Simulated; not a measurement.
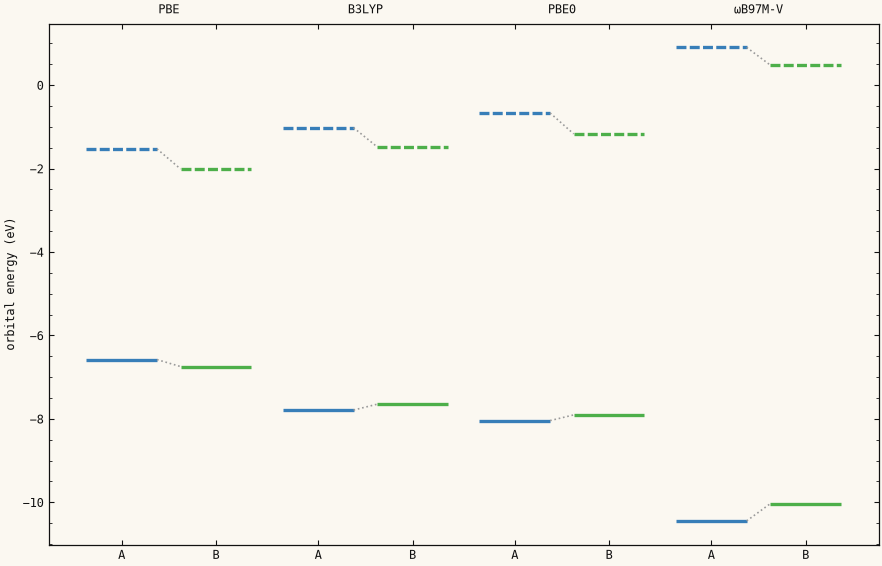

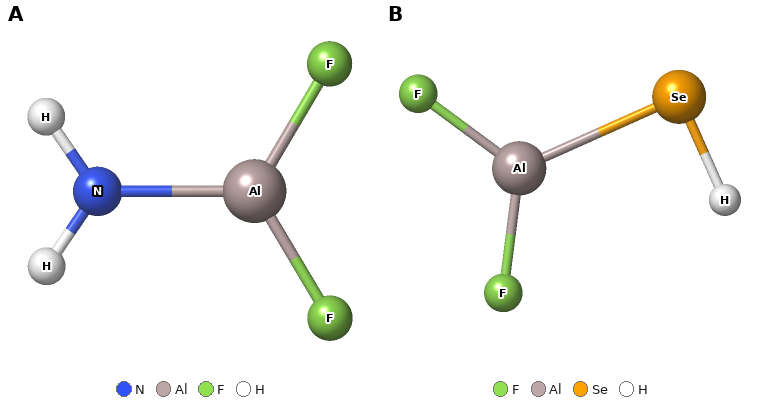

One change: A, AlNH₂F₂ (SMILES [NH2][Al]([F])[F]), becomes B, AlHSeF₂ (SMILES [F][Al]([F])[SeH]). NH₂ on Al is replaced by SeH. HOMO (solid) and LUMO (dashed) computed in def2-TZVPP at PBE0-D4/def2-TZVP geometries, both minima by their frequencies, gas phase. Empty levels above zero depend strongly on the basis.

### What does the change do to HOMO and LUMO?

PBE: the HOMO falls by 0.17 eV, the LUMO falls by 0.48 eV, and the separation goes from 5.05 to 4.74 eV. B3LYP: the HOMO rises by 0.14 eV, the LUMO falls by 0.46 eV, and the separation goes from 6.77 to 6.17 eV. PBE0: the HOMO rises by 0.14 eV, the LUMO falls by 0.50 eV, and the separation goes from 7.37 to 6.74 eV. ωB97M-V: the HOMO rises by 0.41 eV, the LUMO falls by 0.42 eV, and the separation goes from 11.35 to 10.52 eV.

### Do the functionals agree on the effect?

Not on every direction; the HOMO shift lies between −0.17 and 0.41 eV and the LUMO shift between −0.50 and −0.42 eV, while the separations themselves differ by up to 6.3 eV between functionals.
